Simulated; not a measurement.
**SnW4: one candidate of a structure search**

The task: take a trial cell of SnW4 to zero force and stress.

Computed with an electronic-structure code (DFT PBE, scalar-relativistic, plane waves, PAW, unless a step's input says otherwise).

## 1. The system as given

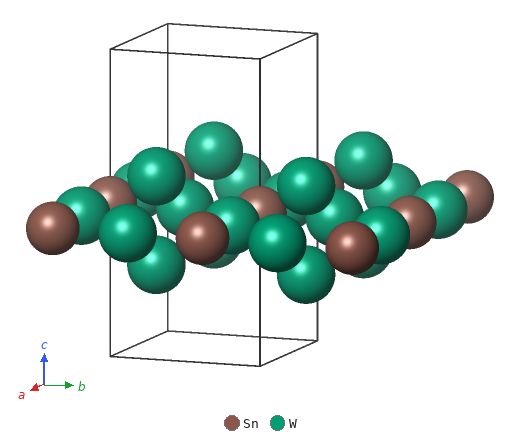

The starting structure, seen slightly off an axis (tin brown, tungsten teal). 2×2×1 cells are drawn. Atoms on the faces are drawn again on the opposite ones.

Coordinates:

```cif
data_structure
_symmetry_space_group_name_H-M 'P4/mmm'
_symmetry_Int_Tables_number 123
_cell_length_a 4.5878
_cell_length_b 4.5878
_cell_length_c 8.9221
_cell_angle_alpha 90.000
_cell_angle_beta 90.000
_cell_angle_gamma 90.000
_cell_volume 187.79
loop_
_atom_site_label
_atom_site_type_symbol
_atom_site_symmetry_multiplicity
_atom_site_Wyckoff_symbol
_atom_site_fract_x
_atom_site_fract_y
_atom_site_fract_z
_atom_site_occupancy
Sn1 Sn 1 b 0.00000 0.00000 0.50000 1
W1 W 2 e 0.00000 0.50000 0.50000 1
W2 W 2 h 0.50000 0.50000 0.35584 1
```

The cell is invented: random cell by space group and Wyckoff sites (P4/mmm, No. 123). Its size is a rough estimate.

## 2. The guess as it stands, on a coarse mesh

File input.yaml:

```yaml
crystal:
  lattice:
    - [4.58775678, 0.0, 0.0]
    - [0.0, 4.58775678, 0.0]
    - [0.0, 0.0, 8.92211031]
  atoms:
    - { symbol: Sn, position: [0.0, 0.0, 0.5] }
    - { symbol: W, position: [0.0, 0.5, 0.5] }
    - { symbol: W, position: [0.5, 0.0, 0.5] }
    - { symbol: W, position: [0.5, 0.5, 0.35583794] }
    - { symbol: W, position: [0.5, 0.5, 0.64416206] }
basis:
  ecutwfc: 420
kpoints:
  mp_grid: { grid: [4, 4, 2] }
hamiltonian:
  xc: pbe
scf:
  occupations: { method: gaussian, width: 0.1 }
  lower_state_search: "off"
output:
  forces: true
  stress: true
  eigenvalues: true
```

On the command line:

```console
$ dft run input.yaml --threads 1 --pin off --max-ram 2560MiB --backend cpu --events-out ev --progress --plain --runs-dir out
```

What it wrote (excerpt; [...] marks lines left out):

```text
Warning: RAYON_NUM_THREADS=1 ignored (pool sized by the plan → 1); use --threads N
[...]
Pseudopotentials: kind: paw
Pseudopotential: Sn, paw, valence charge 14, recommended cutoff 420 eV (normal), Sn.paw
Pseudopotential: W, paw, valence charge 14, recommended cutoff 420 eV (normal), W.paw
Functional definition: PBE
[...]
Crystal: 5 atoms, lattice volume = 187.788 Å³
Basis set: ecut = 420 eV, 3709 PW (Γ), exchange–correlation on 64×64×120 points (8 copies of the dense FFT grid, shifted against one another)
Bands: 42, of which v1, the nominal top of the filled ones, is band 35 counted from 1 (34 counted from 0)
Symmetry: 16 space group operations
Space group: P4/mmm (ITA 123), of the structure as read, at distance tolerance 5.7e-5 Å
k-points: 12 of 32
[...]
SCF iter   1: F=—  HF=-47547.757033 eV  |F-HF|=—  |Δ(HF+E_count)|=         —  Δρ=1.12e-2  dr2=3.07e-1  ethr=1.77e-3  ⟨swp⟩=7.4  Hψ=2217  notcnv=0
[...]
SCF iter   8: F=-47547.722946 eV  HF=-47547.722946 eV  |F-HF|=9.53e-9  |Δ(HF+E_count)|=   1.70e-7  Δρ=3.83e-6  dr2=6.05e-8  ethr=1.43e-10  ⟨swp⟩=10.3  Hψ=2565  notcnv=0
[...]
SCF converged after 8 iterations
Free energy (F): -47547.722946 eV
[...]
E sigma→0 (E₀):  -47547.700190 eV
Entropy (-TS):   -0.045512 eV (-9.102 meV/atom)
Fermi energy:    7.444007 eV
[...]
--- Forces (eV/Å), atoms counted from 1 ---
  atom   1  Sn    -0.00000000     0.00000000     0.00000000
  atom   2  W      0.00000000     0.00000000     0.00000000
  atom   3  W      0.00000000    -0.00000000     0.00000000
  atom   4  W      0.00000000     0.00000000    -0.15540830
  atom   5  W     -0.00000000     0.00000000     0.15540830
[...]
--- Stress (GPa, compression-positive) ---
       29.535487       0.000000       0.000000
        0.000000      29.535487       0.000000
        0.000000       0.000000       0.134537
  P = ⅓ Tr σ = 19.7352 GPa (197.352 kbar)
--- Band table (eV; the first three rows and the last of 12) ---
[...]
```

Run time: 6.2 s. Hardware: 1 thread of Arm Neoverse V1, shared host; peak memory 0.45 GiB.

Read-out: pressure 19.7 GPa, largest force 0.16 eV/Å, gap on this mesh none (metal). A guess like this is first relaxed loosely on the coarse mesh.

## 3. Coarse relaxation

input.yaml: that of step 2 with these lines changed.

```diff
@@ -24 +24,6 @@
   eigenvalues: true
+relax:
+  adjacent_minimum: "off"
+  f_tol: 0.04
+  max_steps: 70
+  cell: { stress_tol: 0.4 }
```

On the command line:

```console
$ dft run input.yaml --threads 1 --pin off --max-ram 2560MiB --backend cpu --events-out ev --progress --plain --runs-dir out
```

What it wrote:

```text
Warning: RAYON_NUM_THREADS=1 ignored (pool sized by the plan → 1); use --threads N
Engine: dft, aarch64-unknown-linux-gnu
[... 4 set-up lines as earlier in the session ...]
  parameter kappa = 0.804
  parameter beta = 0.06672455060314922
  exchange = pbe_x(kappa = kappa, mu = beta*pi^2/3)
  correlation = pbe_c(beta = beta)
Crystal: 5 atoms, lattice volume = 187.788 Å³
Basis set: ecut = 420 eV, 3709 PW (Γ), exchange–correlation on 64×64×120 points (8 copies of the dense FFT grid, shifted against one another)
Bands: 42, of which v1, the nominal top of the filled ones, is band 35 counted from 1 (34 counted from 0)
[... 2 set-up lines as earlier in the session ...]
k-points: 12 of 32
Non-local potential: Sn, projectors of the file, l = 0: 2, l = 1: 2, l = 2: 2, l = 3: 2
Non-local potential: W, projectors of the file, l = 0: 3, l = 1: 2, l = 2: 2, l = 3: 1
PAW form: soft (Blöchl's): semilocal exchange-correlation on the pseudo side does not see the compensation charge
PAW one-centre angular grid: Sn, 590 points (default); XC on 64 Gauss nodes
PAW one-centre angular grid: W, 590 points (default); XC on 64 Gauss nodes
Initial density: superposition of atomic densities (neutral atoms: chi_scale 0, normalization atom), corrected by the library's trained network
Initial wavefunctions: pseudopotential atomic-orbital guess
Functional: x = pbe(κ = 0.804, μ = 0.2195149727645171), c = pbe(β = 0.06672455060314922)
SCF iter   1: F=—  HF=-47547.757031 eV  |F-HF|=—  |Δ(HF+E_count)|=         —  Δρ=1.12e-2  dr2=3.07e-1  ethr=1.77e-3  ⟨swp⟩=7.4  Hψ=2217  notcnv=0
preconditioner: auto → LDOS  [metal: Δε(μ)=0.034 eV  Ē_g=4.478 eV  σ=0.100 eV  W_gap=0.19  n_scr=38 (ndim 8)  ℏωp=14.3 eV  f_vac=0.402  D(μ)=8.83/eV (n_scr^D=76)  β→1.0]
SCF iter   2: F=—  HF=-47547.726389 eV  |F-HF|=—  |Δ(HF+E_count)|=   3.06e-2  Δρ=4.04e-3  dr2=3.81e-2  ethr=4.39e-4  ⟨swp⟩=2.8  Hψ=967  notcnv=0  defer=7
SCF iter   3: F=—  HF=-47547.723822 eV  |F-HF|=—  |Δ(HF+E_count)|=   2.57e-3  Δρ=1.74e-3  dr2=7.41e-3  ethr=5.44e-5  ⟨swp⟩=2.7  Hψ=919  notcnv=0  defer=7
SCF iter   4: F=—  HF=-47547.723079 eV  |F-HF|=—  |Δ(HF+E_count)|=   7.43e-4  Δρ=5.66e-4  dr2=1.50e-3  ethr=1.06e-5  ⟨swp⟩=2.4  Hψ=839  notcnv=0  defer=7
SCF iter   5: F=—  HF=-47547.722988 eV  |F-HF|=—  |Δ(HF+E_count)|=   9.01e-5  Δρ=1.52e-4  dr2=5.22e-5  ethr=2.15e-6  ⟨swp⟩=2.0  Hψ=640  notcnv=0  defer=7
SCF iter   6: F=—  HF=-47547.722943 eV  |F-HF|=—  |Δ(HF+E_count)|=   4.53e-5  Δρ=4.34e-5  dr2=6.84e-6  ethr=7.45e-8  ⟨swp⟩=3.0  Hψ=839  notcnv=0  defer=7
SCF iter   7: F=—  HF=-47547.722946 eV  |F-HF|=—  |Δ(HF+E_count)|=   2.72e-6  Δρ=1.67e-5  dr2=6.42e-7  ethr=9.78e-9  ⟨swp⟩=2.2  Hψ=783  notcnv=0  defer=7
SCF iter   8: F=-47547.722946 eV  HF=-47547.722946 eV  |F-HF|=9.50e-9  |Δ(HF+E_count)|=   1.70e-7  Δρ=3.83e-6  dr2=6.04e-8  ethr=1.43e-10  ⟨swp⟩=10.3  Hψ=2562  notcnv=0
SCF 1 converged in 8 iterations: F = -47547.722946 eV  dr2 = 6.04e-8
relax step   1: F+E_penalty+E_count = -47547.72294597 eV  Δ(F+E_penalty+E_count) = +0.000e0 eV  max|allowed force component| = 1.554e-1 eV/Å  Δτ_max = 0.0000 Å  P = +19.735 GPa  Ω = 187.788 Å³  (8 SCF iters, dr2 threshold 1.00e-7 eV, accepted)
Crystal: 5 atoms, lattice volume = 206.327 Å³
Basis set: ecut = 420 eV, 4009 PW (Γ), exchange–correlation on 64×64×120 points (8 copies of the dense FFT grid, shifted against one another)
Initial density: handed on by an earlier stage of this run
Initial wavefunctions: those handed on with the density
iter 1 solved again at ethr=2.00e-3 eV; its pass at ethr=3.10e-3 eV (dr2=1.40e0 eV) is discarded
SCF iter   1: F=—  HF=-47550.280713 eV  |F-HF|=—  |Δ(HF+E_count)|=         —  Δρ=1.44e-2  dr2=1.40e0  ethr=2.00e-3  ⟨swp⟩=1.0  Hψ=2636  notcnv=0
preconditioner: auto → LDOS  [metal: Δε(μ)=0.072 eV  Ē_g=3.958 eV  σ=0.100 eV  W_gap=0.37  n_scr=38 (ndim 8)  ℏωp=13.7 eV  f_vac=0.412  D(μ)=7.30/eV (n_scr^D=54)  β→1.0]
SCF iter   2: F=—  HF=-47550.104160 eV  |F-HF|=—  |Δ(HF+E_count)|=   1.77e-1  Δρ=7.05e-3  dr2=6.34e-2  ethr=2.00e-3  ⟨swp⟩=2.3  Hψ=731  notcnv=0
SCF iter   3: F=—  HF=-47550.101352 eV  |F-HF|=—  |Δ(HF+E_count)|=   2.81e-3  Δρ=3.57e-3  dr2=5.46e-2  ethr=9.06e-5  ⟨swp⟩=2.1  Hψ=978  notcnv=0  defer=2
SCF iter   4: F=—  HF=-47550.096439 eV  |F-HF|=—  |Δ(HF+E_count)|=   4.91e-3  Δρ=6.12e-4  dr2=2.31e-3  ethr=7.80e-5  ⟨swp⟩=1.7  Hψ=617  notcnv=0  defer=3
SCF iter   5: F=—  HF=-47550.096195 eV  |F-HF|=—  |Δ(HF+E_count)|=   2.44e-4  Δρ=2.01e-4  dr2=6.05e-5  ethr=3.30e-6  ⟨swp⟩=2.2  Hψ=680  notcnv=0  defer=3
SCF iter   6: F=—  HF=-47550.096220 eV  |F-HF|=—  |Δ(HF+E_count)|=   2.47e-5  Δρ=9.10e-5  dr2=2.29e-5  ethr=8.65e-8  ⟨swp⟩=2.2  Hψ=875  notcnv=0  defer=3
SCF iter   7: F=—  HF=-47550.096224 eV  |F-HF|=—  |Δ(HF+E_count)|=   4.15e-6  Δρ=3.47e-5  dr2=2.86e-6  ethr=3.27e-8  ⟨swp⟩=2.0  Hψ=809  notcnv=0  defer=3
SCF iter   8: F=-47550.096224 eV  HF=-47550.096224 eV  |F-HF|=1.43e-7  |Δ(HF+E_count)|=   1.05e-7  Δρ=1.01e-5  dr2=3.27e-7  ethr=7.14e-10  ⟨swp⟩=9.8  Hψ=2388  notcnv=0
SCF 2 converged in 8 iterations: F = -47550.096224 eV  dr2 = 3.27e-7
relax step   2: F+E_penalty+E_count = -47550.09622390 eV  Δ(F+E_penalty+E_count) = -2.373e0 eV  max|allowed force component| = 2.123e0 eV/Å  Δτ_max = 0.0135 Å  P = +6.487 GPa  Ω = 206.327 Å³  energy of the carried Pulay correction = -5.798e-3 eV  (8 SCF iters, dr2 threshold 5.00e-7 eV, accepted)
Crystal: 5 atoms, lattice volume = 224.454 Å³
Basis set: ecut = 420 eV, 4377 PW (Γ), exchange–correlation on 64×64×120 points (8 copies of the dense FFT grid, shifted against one another)
iter 1 solved again at ethr=1.17e-3 eV; its pass at ethr=3.10e-3 eV (dr2=8.17e-1 eV) is discarded
SCF iter   1: F=—  HF=-47551.468256 eV  |F-HF|=—  |Δ(HF+E_count)|=         —  Δρ=1.38e-2  dr2=8.21e-1  ethr=1.17e-3  ⟨swp⟩=1.3  Hψ=2816  notcnv=0
preconditioner: auto → LDOS  [metal: Δε(μ)=0.009 eV  Ē_g=3.960 eV  σ=0.100 eV  W_gap=0.05  n_scr=38 (ndim 8)  ℏωp=13.1 eV  f_vac=0.429  D(μ)=9.51/eV (n_scr^D=74)  β→1.0]
SCF iter   2: F=—  HF=-47551.375970 eV  |F-HF|=—  |Δ(HF+E_count)|=   9.23e-2  Δρ=4.66e-3  dr2=9.63e-2  ethr=1.17e-3  ⟨swp⟩=2.8  Hψ=754  notcnv=0
SCF iter   3: F=—  HF=-47551.361508 eV  |F-HF|=—  |Δ(HF+E_count)|=   1.45e-2  Δρ=2.29e-3  dr2=2.26e-2  ethr=1.38e-4  ⟨swp⟩=2.0  Hψ=1010  notcnv=0  defer=13
SCF iter   4: F=—  HF=-47551.359970 eV  |F-HF|=—  |Δ(HF+E_count)|=   1.54e-3  Δρ=9.80e-4  dr2=5.28e-3  ethr=3.23e-5  ⟨swp⟩=2.0  Hψ=758  notcnv=0  defer=13
SCF iter   5: F=—  HF=-47551.359416 eV  |F-HF|=—  |Δ(HF+E_count)|=   5.54e-4  Δρ=2.21e-4  dr2=2.21e-4  ethr=7.55e-6  ⟨swp⟩=2.0  Hψ=625  notcnv=0  defer=13
SCF iter   6: F=—  HF=-47551.359591 eV  |F-HF|=—  |Δ(HF+E_count)|=   1.75e-4  Δρ=4.83e-5  dr2=1.05e-5  ethr=3.16e-7  ⟨swp⟩=2.0  Hψ=675  notcnv=0  defer=13
SCF iter   7: F=-47551.359593 eV  HF=-47551.359592 eV  |F-HF|=2.29e-7  |Δ(HF+E_count)|=   1.34e-6  Δρ=1.42e-5  dr2=3.71e-7  ethr=7.14e-10  ⟨swp⟩=10.1  Hψ=2636  notcnv=0
the search or the solves at the SCF's close seem to have found levels that the self-consistency loop had missed (the run counts 2). By its estimate they hold under 1e-12 electrons; where the run keeps them, the occupations were computed again with them
SCF 3 converged in 7 iterations: F = -47551.359593 eV  dr2 = 3.71e-7
relax step   3: F+E_penalty+E_count = -47551.35959259 eV  Δ(F+E_penalty+E_count) = -1.263e0 eV  max|allowed force component| = 7.684e-1 eV/Å  Δτ_max = 0.1044 Å  P = +1.509 GPa  Ω = 224.454 Å³  energy of the carried Pulay correction = -1.097e-2 eV  (7 SCF iters, dr2 threshold 5.00e-7 eV, accepted)
[... 12 lines left out ...]
relax step   4: F+E_penalty+E_count = -47551.40812841 eV  Δ(F+E_penalty+E_count) = -4.854e-2 eV  max|allowed force component| = 1.417e0 eV/Å  Δτ_max = 0.0560 Å  P = +1.087 GPa  Ω = 232.768 Å³  energy of the carried Pulay correction = -1.319e-2 eV  (7 SCF iters, dr2 threshold 5.00e-7 eV, accepted)
[... 12 lines left out ...]
relax step   5: F+E_penalty+E_count = -47551.44001196 eV  Δ(F+E_penalty+E_count) = -3.188e-2 eV  max|allowed force component| = 1.719e-1 eV/Å  Δτ_max = 0.0279 Å  P = -0.356 GPa  Ω = 233.269 Å³  energy of the carried Pulay correction = -1.332e-2 eV  (7 SCF iters, dr2 threshold 5.00e-7 eV, accepted)
[... 10 lines left out ...]
relax step   6: F+E_penalty+E_count = -47551.44158129 eV  Δ(F+E_penalty+E_count) = -1.569e-3 eV  max|allowed force component| = 8.477e-3 eV/Å  Δτ_max = 0.0018 Å  P = -0.047 GPa  Ω = 232.508 Å³  energy of the carried Pulay correction = -1.312e-2 eV  (5 SCF iters, dr2 threshold 5.00e-7 eV, accepted)
Basis set: ecut = 420 eV, 4509 PW (Γ), exchange–correlation on 72×72×120 points (8 copies of the dense FFT grid, shifted against one another)
Initial wavefunctions: pseudopotential atomic-orbital guess (no wavefunctions were taken with the density)
iter 1 solved again at ethr=4.73e-7 eV; its pass at ethr=3.10e-3 eV (dr2=3.31e-4 eV) is discarded
SCF iter   1: F=—  HF=-47551.453121 eV  |F-HF|=—  |Δ(HF+E_count)|=         —  Δρ=2.56e-4  dr2=1.52e-5  ethr=4.73e-7  ⟨swp⟩=4.0  Hψ=3552  notcnv=0
preconditioner: auto → LDOS  [metal: Δε(μ)=0.076 eV  Ē_g=3.945 eV  σ=0.100 eV  W_gap=0.36  n_scr=38 (ndim 8)  ℏωp=12.9 eV  f_vac=0.430  D(μ)=10.97/eV (n_scr^D=108)  β→1.0]
SCF iter   2: F=—  HF=-47551.454790 eV  |F-HF|=—  |Δ(HF+E_count)|=   1.67e-3  Δρ=2.68e-5  dr2=8.93e-6  ethr=2.17e-8  ⟨swp⟩=4.6  Hψ=950  notcnv=0
SCF iter   3: F=—  HF=-47551.454784 eV  |F-HF|=—  |Δ(HF+E_count)|=   5.86e-6  Δρ=1.28e-5  dr2=1.54e-6  ethr=1.28e-8  ⟨swp⟩=2.0  Hψ=610  notcnv=0
SCF iter   4: F=—  HF=-47551.454826 eV  |F-HF|=—  |Δ(HF+E_count)|=   4.20e-5  Δρ=6.69e-6  dr2=9.87e-8  ethr=2.19e-9  ⟨swp⟩=2.2  Hψ=655  notcnv=0
SCF iter   5: F=—  HF=-47551.454826 eV  |F-HF|=—  |Δ(HF+E_count)|=   1.76e-8  Δρ=1.09e-6  dr2=3.27e-9  ethr=1.41e-10  ⟨swp⟩=2.4  Hψ=907  notcnv=0
SCF iter   6: F=-47551.454826 eV  HF=-47551.454826 eV  |F-HF|=1.06e-9  |Δ(HF+E_count)|=   4.99e-9  Δρ=4.34e-7  dr2=1.59e-9  ethr=4.57e-12  ⟨swp⟩=7.6  Hψ=2124  notcnv=0
SCF 7 converged in 6 iterations: F = -47551.454826 eV  dr2 = 1.59e-9
relax step   7: F+E_penalty+E_count = -47551.45482573 eV  Δ(F+E_penalty+E_count) = -1.324e-2 eV  max|allowed force component| = 1.131e-2 eV/Å  Δτ_max = 0.0000 Å  P = -0.009 GPa  Ω = 232.508 Å³  stress off target by 2.63e-2 GPa  SCF on the basis re-selected at this cell (its energy is not comparable with the rows above)  (6 SCF iters)
basis re-selected at this cell: Δ(F+E_penalty+E_count) = -1.324e-2 eV, ΔP = +0.039 GPa vs the last step (what re-selecting the basis moved, of the pressure what is left beyond the Pulay correction that the steps carried, after the strain that the cell walked since its last selection, with what the two solves' SCF thresholds leave and, on support functions, any second-order correction that the steps lacked; it is no measure of the basis error at this ecutwfc). The dense FFT grid was sized anew with the basis: this SCF ran on 36×36×60 points, the steps before it on 32×32×60, so part of this shift can come from that change (see relax.cell in the input reference). This SCF's stress stands 2.63e-2 GPa from its target on what of the cell is left free (relax.cell.stress_tol is 4.00e-1 GPa) and its largest allowed force component is 1.13e-2 eV/Å (relax.f_tol is 4.00e-2 eV/Å): within both
SCF converged after 6 iterations
Free energy (F): -47551.454826 eV
Harris-Foulkes:  -47551.454826 eV  (|F-HF|=1.06e-9)
Internal energy: -47551.399950 eV  (E = F + TS)
E sigma→0 (E₀):  -47551.427388 eV
Entropy (-TS):   -0.054876 eV (-10.975 meV/atom)
Fermi energy:    4.879285 eV
--- Per-component energies (eV) ---
  E_band       = -1449.352385
  E_kinetic    = 1974.282488
  E_local      = -15362.019765  (includes V_loc(G=0)·N_el)
  E_nonlocal   = -16.877685
  E_hartree    = 6924.943442
  E_xc         = -1438.171868
  E_vxc        = -1035.269642  (∫ρ·V_xc dr)
  E_paw        = -38389.870385  (= ΣΔE_a)
  E_vpaw       = -859.349153  (= ΣTr[D̂ρ^β])
  E_aug_tail   = -0.000252  (compensation charges beyond the density's cutoff)
  E_ewald      = -1243.685925
  E_smearing   = -0.054876  (= −TS)
  E_closure    = -0.000000  (closes the sum)
  Σ components = -47551.454826   (vs F -47551.454826, Δ=0.00e0)
--- Forces (eV/Å), atoms counted from 1 ---
  atom   1  Sn    -0.00000000     0.00000000     0.00000000
  atom   2  W     -0.00000000    -0.00000000     0.00000000
  atom   3  W     -0.00000000     0.00000000     0.00000000
  atom   4  W      0.00000000     0.00000000     0.01130839
  atom   5  W     -0.00000000     0.00000000    -0.01130839
  max |Σ_I F_I| component: 1.09e-27 eV/Å
--- Stress (GPa, compression-positive) ---
       -0.000032       0.000000       0.000000
        0.000000      -0.000032       0.000000
        0.000000       0.000000      -0.026271
  P = ⅓ Tr σ = -0.0088 GPa (-0.088 kbar)
--- Band table (eV; the first three rows and the last of 12) ---
  k-point 0: bands = ["-69.1539", "-68.9023", "-68.8306", "-68.8266", "-34.4832", "-33.6740", "-33.6740", "-33.2726", "-33.2726", "-33.0933", "-33.0933", "-32.9448", "-32.9297", "-32.7991", "-32.7991", "-32.4703", "-16.4303", "-16.2767", "-16.1936", "-16.1906", "-16.1906", "-4.2092", "-0.0020", "1.3375", "1.7839", "2.1592", "2.1592", "2.5145", "2.5179", "4.0313", "4.0313", "4.2483", "4.5416", "4.5416", "4.8525", "5.2613", "5.3425", "5.3425", "5.4702", "6.1329", "6.5688", "6.8811"]
  k-point 1: bands = ["-69.1539", "-68.9023", "-68.8306", "-68.8266", "-34.4832", "-33.6740", "-33.6740", "-33.2726", "-33.2726", "-33.0933", "-33.0933", "-32.9449", "-32.9297", "-32.7991", "-32.7991", "-32.4703", "-16.4303", "-16.2767", "-16.1936", "-16.1906", "-16.1906", "-4.2089", "0.0030", "1.3375", "1.7844", "2.1597", "2.1597", "2.4782", "2.5249", "4.0303", "4.0303", "4.3527", "4.5454", "4.5454", "4.8498", "5.2638", "5.3423", "5.3423", "5.4699", "6.1329", "6.3722", "6.5688"]
  k-point 2: bands = ["-69.1524", "-68.9023", "-68.8311", "-68.8277", "-34.4976", "-33.6700", "-33.5613", "-33.2793", "-33.2769", "-33.1765", "-33.0933", "-32.9378", "-32.9067", "-32.8491", "-32.7994", "-32.4720", "-16.3967", "-16.2578", "-16.1906", "-16.1880", "-16.1857", "-3.7998", "-0.0384", "1.0802", "1.3311", "2.0297", "2.3865", "2.4160", "2.4909", "2.9928", "3.2528", "3.9510", "4.4412", "4.6028", "4.6126", "4.7546", "5.6806", "6.1484", "6.3158", "6.8336", "6.8925", "6.9241"]
  k-point 11: bands = ["-69.1477", "-68.9023", "-68.8317", "-68.8317", "-34.5372", "-33.3712", "-33.3712", "-33.3281", "-33.2705", "-33.2287", "-33.2287", "-33.0845", "-33.0776", "-32.7925", "-32.7925", "-32.4778", "-16.2754", "-16.2189", "-16.1807", "-16.1807", "-16.1720", "-2.0802", "-0.4456", "-0.4456", "1.5129", "1.5129", "1.6164", "1.8729", "1.9195", "2.8990", "3.0595", "4.2285", "4.2285", "4.2716", "4.4941", "5.4930", "5.8681", "5.8681", "5.8865", "5.8865", "6.7041", "6.7497"]
--- Relaxed structure (6 steps of the walk, 6 accepted, 1 SCFs on fresh bases) ---
  F+E_penalty+E_count = -47551.45482573 eV   max|allowed force component| = 1.131e-2 eV/Å   (the final SCF, on the basis selected at the relaxed cell)
  cell:  # Å, volume = 232.5079 Å³
    - [5.114656390853843, 7.714742277824113e-34, 0.0]
    - [7.714742277824113e-34, 5.114656390853844, 0.0]
    - [0.0, 0.0, 8.888014977853553]
  atoms:
    - { symbol: Sn, position: [7.028332535273519e-35, 1.5324257475998842e-35, 0.5000000000000001] }
    - { symbol: W, position: [1.8038184294916385e-37, 0.5, 0.5000000000000001] }
    - { symbol: W, position: [0.5, 3.681429431098698e-36, 0.5000000000000001] }
    - { symbol: W, position: [0.5, 0.5, 0.372394029700925] }
    - { symbol: W, position: [0.5, 0.5, 0.627605970299075] }
```

It took 48 s on 1 thread of Arm Neoverse V1, shared host; peak memory 0.5 GiB.

Step by step:

```
step  energy from step 1 (eV/cell)  largest force component (eV/Å)  pressure (GPa)  volume (Å³)
   1                        0.0000                          0.1554           19.74       187.79
   2                       -2.3733                          2.1227            6.49       206.33
   3                       -3.6366                          0.7684            1.51       224.45
   4                       -3.6852                          1.4173            1.09       232.77
   5                       -3.7171                          0.1719           -0.36       233.27
   6                       -3.7186                          0.0085           -0.05       232.51
   7                       -3.7319                          0.0113           -0.01       232.51
```

Step 1 is the start. Step 7 repeats the geometry before it on a plane-wave basis chosen anew for that cell, so its energy need not be comparable with the rows above.

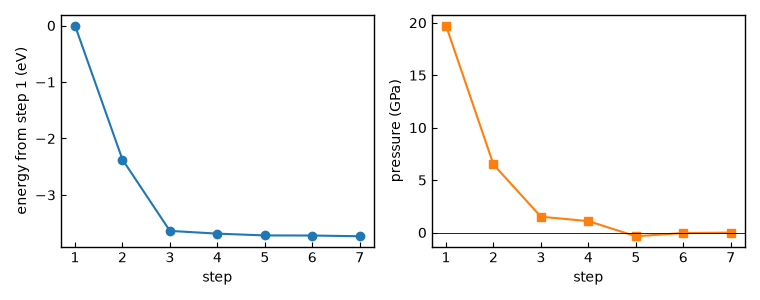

Energy and pressure along the relaxation.

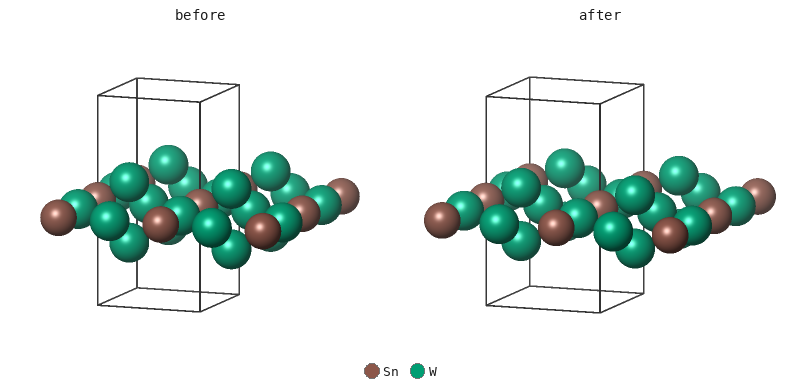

Before and after, at one scale.

|  | before | after | change |
| --- | --- | --- | --- |
| a (Å) | 4.588 | 5.115 | +11.5 % |
| b (Å) | 4.588 | 5.115 | +11.5 % |
| c (Å) | 8.922 | 8.888 | -0.4 % |
| volume (Å³/atom) | 37.56 | 46.50 | +23.8 % |
| shortest distance (Å) | 2.294 | 2.268 | -1.1 % |
| space group (0.01 Å) | P4/mmm | P4/mmm | same |

Forces and stress were held to the start's 16 operations: a distortion of lower symmetry was not tested.

(Continued in part 2 of 2.)
